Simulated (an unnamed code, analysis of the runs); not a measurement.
# Scatterers in a linear Pt chain, part 3 of 6

Wanted: T(E), conductance and thermopower of the chain with each of a few defects.

unnamed code; DFT PBE, plane waves, PAW; relaxation of a chain's period (the session's first sound run).

So far, conductance of the lead as this run defines it (G₀): step 3 (bands of the perfect wire) 4.00.

## Step 5: Transmission between the leads, 15 atoms, defect HH set into the chain

This step: DFT PBE, plane waves, PAW; transmission of a junction in a chain (unnamed code).

The cell is now read as a scatterer between two semi-infinite leads, named by two sites one period apart. The scattering states in its self-consistent potential are matched to the leads' states at each energy. One point across is taken, as for a wire in vacuum.

File input.yaml:

```yaml
crystal:
  lattice:
    - [7.5, 0.0, 0.0]
    - [0.0, 7.5, 0.0]
    - [0.0, 0.0, 32.0631104026]
  atoms:
    - { symbol: Pt, position: [0.5, 0.5, 0.0] }
    - { symbol: Pt, position: [0.5, 0.5, 0.073340239] }
    - { symbol: Pt, position: [0.5, 0.5, 0.146680478] }
    - { symbol: Pt, position: [0.5, 0.5, 0.220020717] }
    - { symbol: Pt, position: [0.5, 0.5, 0.291264532] }
    - { symbol: Pt, position: [0.5, 0.5, 0.3623137108] }
    - { symbol: Pt, position: [0.5, 0.5, 0.4346300742] }
    - { symbol: Pt, position: [0.5, 0.5, 0.5653649556] }
    - { symbol: Pt, position: [0.5, 0.5, 0.6376853593] }
    - { symbol: Pt, position: [0.5, 0.5, 0.7087360529] }
    - { symbol: Pt, position: [0.5, 0.5, 0.779979283] }
    - { symbol: Pt, position: [0.5, 0.5, 0.853319522] }
    - { symbol: Pt, position: [0.5, 0.5, 0.926659761] }
    - { symbol: H, position: [0.5, 0.5, 0.4866089881] }
    - { symbol: H, position: [0.5, 0.5, 0.5133846045] }
kpoints:
  mp_grid: { grid: [1, 1, 4] }
scf:
  occupations: { method: fermi_dirac, width: 0.05 }
hamiltonian:
  xc: pbe
output:
  transmission:
    e_range: [-2, 2]
    de: 0.035
    kmesh: [1, 1]
    reduced_basis: true
    leads: [[12, 0]]
  dos: { projected: true, e_range: [-4, 3] }
  write_potential: true
  write_density: true
  volumetric_format: npy
  elf: true
```

Launch:

```console
$ dft run input.yaml --threads 4 --pin off --max-ram 8192MiB --backend cpu --events-out ev --progress --plain --runs-dir out
```

Numbers of over 12 decimals in the logs are rounded to 6 here.

Output:

```text
Warning: the atoms were moved onto the symmetric positions of the space group found under crystal.symmetry.tolerance 1.0e-5 (fractional; no operation is sought that the atoms, as they stand in a round, miss by more than twice it, and no atom is moved by as much as it), and the run uses the moved positions. Before a round's move an operation carried an atom to 1.55e-4 Å from where it should land, the largest such dist [...]
[...]
Crystal: 15 atoms, lattice volume = 1803.550 Å³
Basis set: ecut = 420 eV, 35395 PW (Γ)
Bands: 142, of which v1, the nominal top of the filled ones, is band 118 counted from 1 (117 counted from 0)
Symmetry: 16 space group operations
[...]
k-points: 3 of 4
[...]
SCF iter   1: F=—  HF=-162795.429125 eV  |F-HF|=—  |Δ(HF+E_count)|=         —  Δρ=6.91e-3  dr2=1.97e0  ethr=1.77e-3  ⟨swp⟩=6.7  Hψ=1559  notcnv=0  defer=12
[...]
SCF iter  13: F=-162795.466603 eV  HF=-162795.466603 eV  |F-HF|=3.27e-8  |Δ(HF+E_count)|=   3.18e-8  Δρ=1.25e-6  dr2=5.09e-8  ethr=4.24e-11  ⟨swp⟩=12.7  Hψ=1402  notcnv=0
SCF 1 converged in 13 iterations: F = -162795.466603 eV  dr2 = 5.09e-8
[...]
transmission: 40 of 240 steps passed
transmission: 80 of 240 steps passed
[...]
transmission: 240 of 240 steps passed
WARN: The output density's exchange-correlation potential varies sharply where the density is thin. Do not read a vacuum level from v_tot or v_xc, or from such a field of the output density. On a cell that repeats whose density bears no net charge and no dipole along the vacuum's axis use v_es (v_loc + v_h of the components); under efield.dipole_correction with no amplitude use v_es + v_field, which holds any externa [...]
SCF converged after 13 iterations
Free energy (F): -162795.466603 eV
[...]
Internal energy: -162795.239873 eV  (E = F + TS)
E sigma→0 (E₀):  -162795.353238 eV
Entropy (-TS):   -0.226730 eV (-15.115 meV/atom)
Fermi energy:    -2.833732 eV
[...]
--- Band table (eV) ---
  k-point 0: bands = [... 114 lower, -3.3117, -3.2459, -2.9570, -2.8536, -2.7833, -2.7833, -2.6619, -2.5422, ... 20 higher]
  k-point 1: bands = [... 114 lower, -3.3085, -3.1711, -2.9521, -2.8126, -2.8126, -2.7679, -2.6722, -2.5405, ... 20 higher]
  k-point 2: bands = [... 114 lower, -3.3069, -3.1640, -2.9216, -2.8418, -2.8418, -2.6898, -2.5986, -2.5587, ... 20 higher]
--- Transmission ---
  basis      : 497 plane waves across, 40 finite elements along
  points     : 1, standing for a mesh of 1 x 1
[...]
crystal 0  : Pt1, at the sites [12, 0], period 2.3515 Å, over 16.46 Å; its Hamiltonian steps by up to 29.5 meV: too much for a lead, lay more layers or, if its atoms are ordered, name the step of that order
[...]
filled         : 10.4 meV under the level at which it is neutral
    channels       : 4.000000e0 a spin
[...]
junction   : crystal 0 to crystal 0, 0.48 to 30.19 Å
    transmission   : 1.011655e0 a spin
    error estimate : 4.240842e-4 a spin from the reduction of the transverse basis, at the most 2.129958e-3 at -0.495000 eV
    conductance    : 1.3922e14 S/m² at 300 K (1.3922e14 on every other energy)
    error estimate : 0.0 % from the energy spacing and 0.0 % from band edges of the leads and from resonances (wavevectors taken as independent; lower de), 0.0 % from the reduction of the transverse basis, 0.4 % from the steps of its leads' Hamiltonians or their offsets (lay more layers), 0.1 % from the distance to neutral
    resistance     : 5.3678e-3 Ω µm² beyond half of each lead's own
```

It took 20 s on 4 threads of AMD EPYC 9R45, shared host; peak memory 3.4 GiB; 73 s of CPU time.

This step gave:

```yaml
energy_at_zero_smearing: -162795.3532 eV
transmission_at_the_energy_nearest_the_fermi_level_one_spin: 1.012
step_of_the_lead_s_hamiltonian: 29.5 meV
conductance_of_the_junction: 1.011 G₀
```

Transmission, one spin against energy, zero at the Fermi level:

```csv
energy (eV),"transmission, one spin"
-2.000,0.907
-1.790,0.906
-1.615,0.944
-1.405,0.981
-1.195,1.01
-0.985,1.01
-0.810,0.997
-0.600,0.995
-0.495,1.34
-0.390,1.01
-0.215,1.02
-0.005,1.01
0.205,0.931
0.415,0.760
0.590,0.855
0.800,0.895
1.010,0.890
1.185,0.912
1.395,0.932
1.605,0.947
1.815,0.958
```

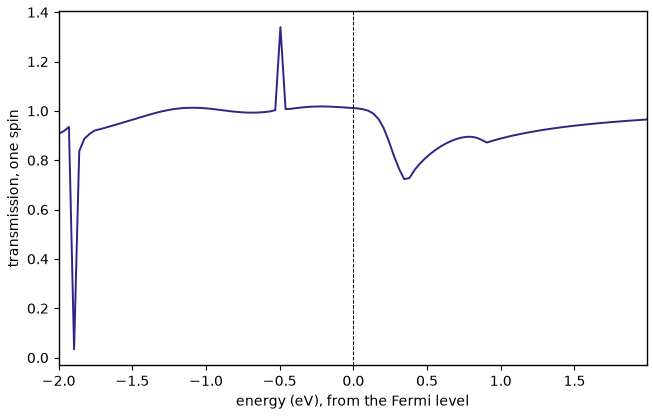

Transmission, one spin against energy.

Open channels of the lead, one spin against energy, zero at the Fermi level:

```csv
energy (eV),"open channels of the lead, one spin"
-2.0000,3
-1.7550,4
-1.5100,6
-1.2650,6
-0.9850,6
-0.7400,6
-0.4950,6
-0.2500,4
-0.0050,4
0.2400,4
0.4850,3
0.7650,3
1.0100,1
1.2550,1
1.5000,1
1.7450,1
```

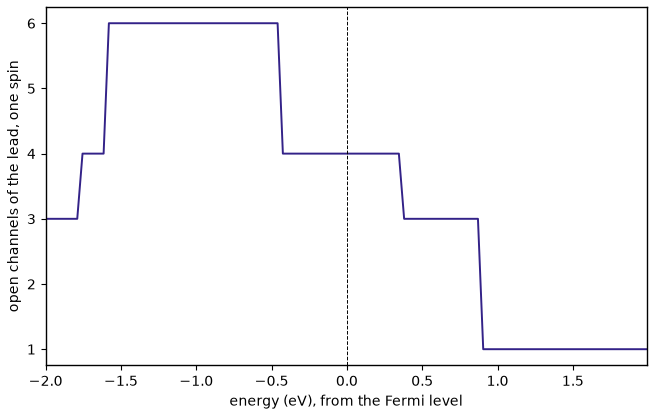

Open channels of the lead, one spin against energy.

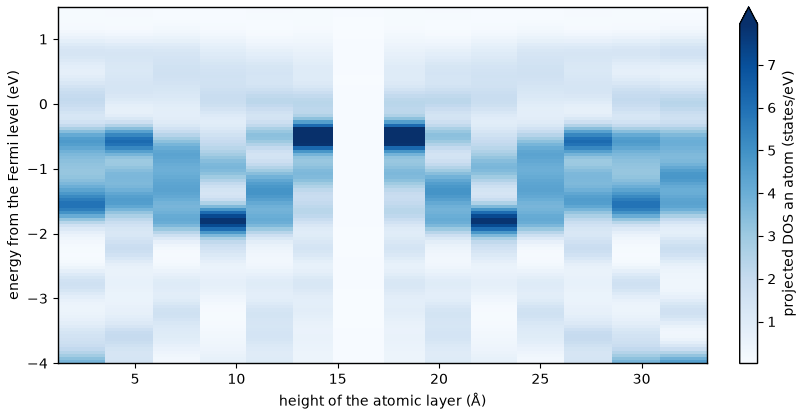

Projected DOS an atom over height of the atomic layer and energy from the Fermi level. Layers: Pt Pt Pt Pt Pt Pt H H Pt Pt Pt Pt Pt Pt Pt (hydrogen named only where alone); broadened by a Gaussian of 0.15 eV, since few k-points sample the long cell.

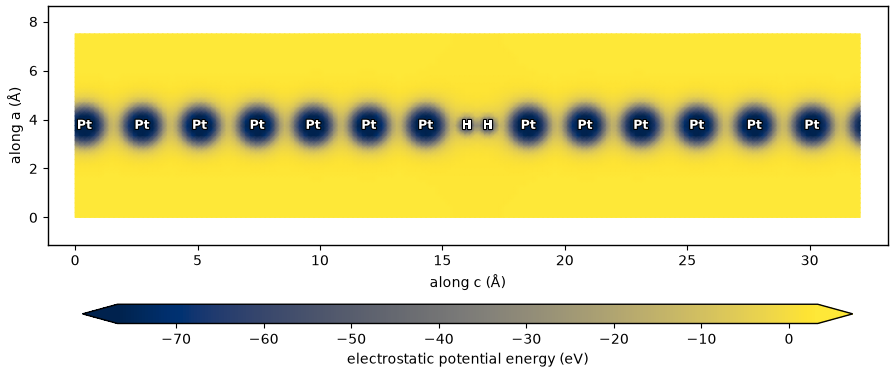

Electrostatic potential energy in the ca plane at fractional y = 0.500, with atoms of Pt and H within 0.2 Å of it. With pseudopotentials it is smooth inside the atoms' cores, unlike the true potential.

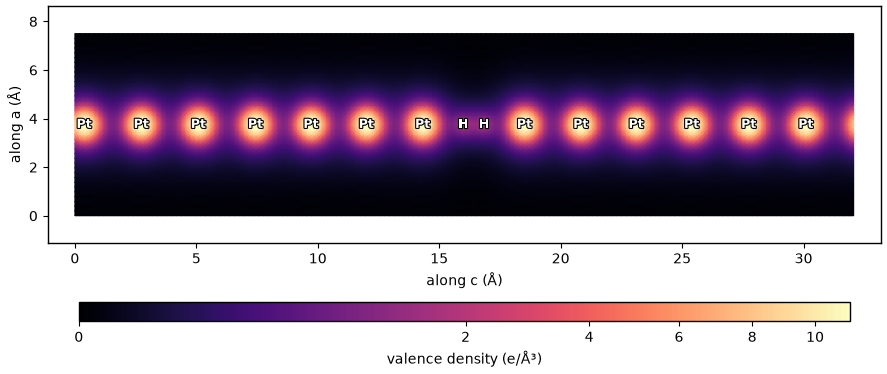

Valence density in the ca plane at fractional y = 0.500, with atoms of Pt and H within 0.2 Å of it. It is the smooth field of the valence electrons, not physical close to the nuclei. The colour scale is stretched toward low values.

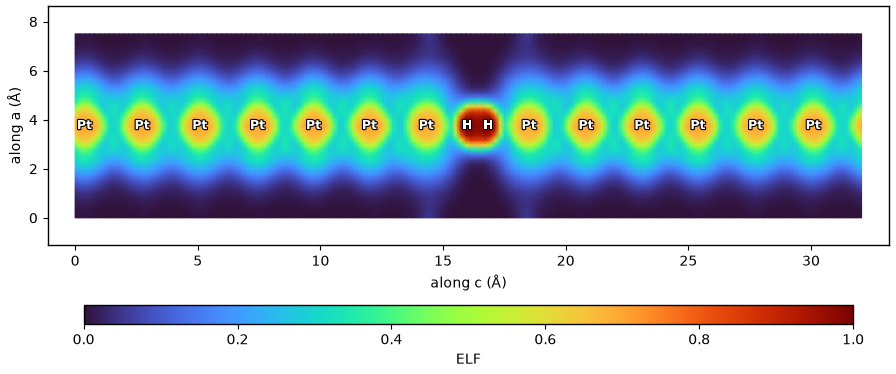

ELF in the ca plane at fractional y = 0.500, with atoms of Pt and H within 0.2 Å of it. It is the smooth field of the valence electrons, not physical close to the nuclei.

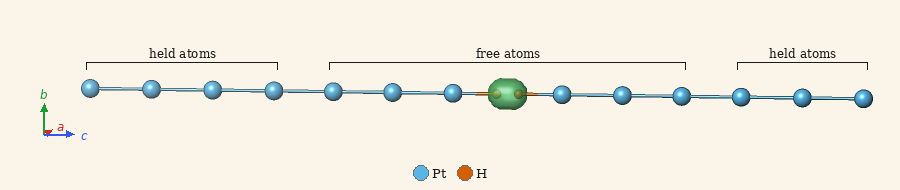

Surface of ELF = 0.85.

By hand: the program gives 1.3922 × 10^14 S/m² over the cell's cross-section of 56.25 Å² = 5.625 × 10^-19 m², so one cell conducts 7.831 × 10^-5 S. Divided by G0 = 2e²/h = 7.748 × 10^-5 S this is 1.01 G0, a resistance of 12.8 kΩ.

The conductance is 1.01 G₀, with 4 channels a spin open in the lead. The lead's Hamiltonian steps by 29.5 meV, which the program calls too much for a lead.

## Step 6: Conductance and thermopower from T(E), 15 atoms

This step: Landauer integrals over the computed T(E), interpolated linearly between its energies (analysis of the runs above).

Conductance and thermopower are moments of T(E) over the thermal window; sliding the window along E stands for a gate that leaves T(E) rigid.

This step gave:

```
conductance at 300 K, interpolated from T(E) : 1.011 G₀
thermopower at 300 K                         : 0.5530 μV/K
Lorenz number over L0                        : 0.9955
```

T(E) held rigid; rough near sharp steps of T(E). Conductance at 300 K against shift of the leads' level:

```csv
shift of the leads' level (eV),conductance at 300 K (G₀)
-1.6,0.946
-1.4,0.982
-1.2,1.01
-1.0,1.01
-0.8,0.997
-0.6,1.00
-0.4,1.02
-0.2,1.02
0.0,1.01
0.2,0.925
0.4,0.755
0.6,0.857
0.8,0.892
1.0,0.888
1.2,0.914
1.4,0.932
1.6,0.946
```

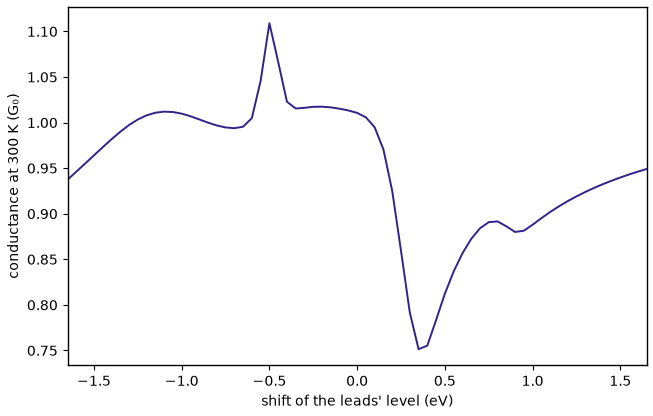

Conductance at 300 K against shift of the leads' level.

T(E) held rigid; rough near sharp steps of T(E). Table of thermopower at 300 K by shift of the leads' level:

```csv
shift of the leads' level (eV),thermopower at 300 K (μV/K)
-1.6,-1.38
-1.4,-1.27
-1.2,-0.540
-1.0,0.335
-0.8,0.388
-0.6,-3.23
-0.4,3.10
-0.2,0.0459
0.0,0.553
0.2,8.79
0.4,-3.32
0.6,-3.06
0.8,0.353
1.0,-1.13
1.2,-0.875
1.4,-0.623
1.6,-0.465
```

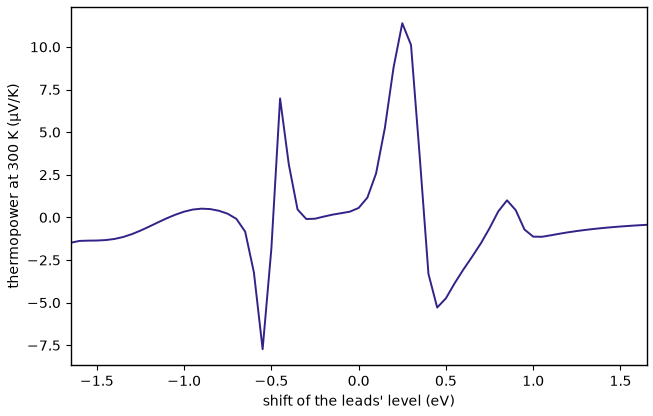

Thermopower at 300 K, plotted against shift of the leads' level.

The two levels move by half the bias each and T(E) is held rigid. Table of current from the zero-bias T(E) by bias:

```csv
bias (V),current from the zero-bias T(E) (μA)
0.000,0
0.100,7.83
0.200,15.6
0.300,23.4
0.400,31.0
0.500,38.4
0.600,45.5
0.700,52.5
0.800,59.3
0.900,66.3
1.000,73.6
1.100,81.0
1.200,88.3
1.300,95.5
1.400,103
1.500,110
1.600,117
1.700,125
1.800,132
1.900,139
2.000,147
```

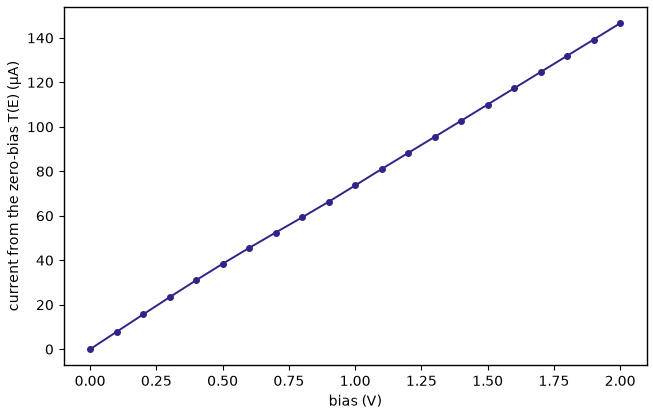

Current from the zero-bias T(E), plotted against bias.

By hand, Mott's formula: S = −(π²k²T/3e) d ln T/dE, and π²k²T/3e = 7.33 μV/K × eV at 300 K. The computed T is 1.01 at -0.075 eV and 1.01 at +0.065 eV, so d ln T/dE ≈ -0.0549 per eV and S ≈ 0.403 μV/K, against 0.553 from the integrals.

The thermopower is 0.553 μV/K. The Lorenz ratio is 1.00, where the Wiedemann-Franz law gives 1. Moving the level by up to 0.1 eV either way gives 0.25 to 2.6 μV/K.

[end of part 3 of 6]

[Logs are printed without paths, hosts, clocks, repeated set-up lines and the standing remarks that a program may print on its own settings, such as how far it seeks lower states.]

[Hosts, paths, dates, database ids (printed as entryN), source tags and the programs' standing remarks are cut or masked in the printed files.]
